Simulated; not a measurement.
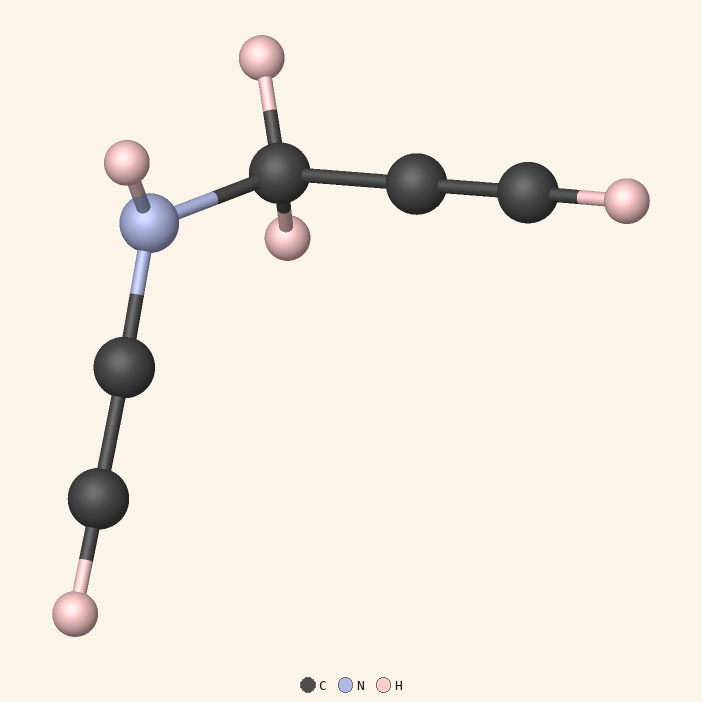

The picture comes from a calculation with the program.

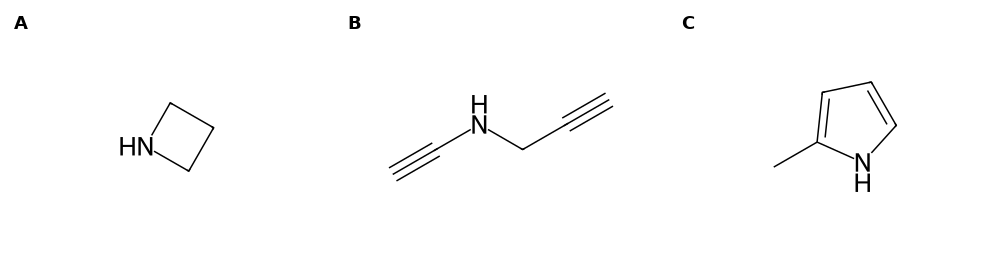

Which structural formula matches the 3D model?

Answer. B, `C#CCNC#C`.

Cost: 3 timed runs behind this (inputs of 11 to 13 atoms) needed 4.4 to 11 s of wall time each, on 4 threads of Arm Neoverse V1 or Intel Xeon 6975P-C. The hosts were shared, and the program was a development build.
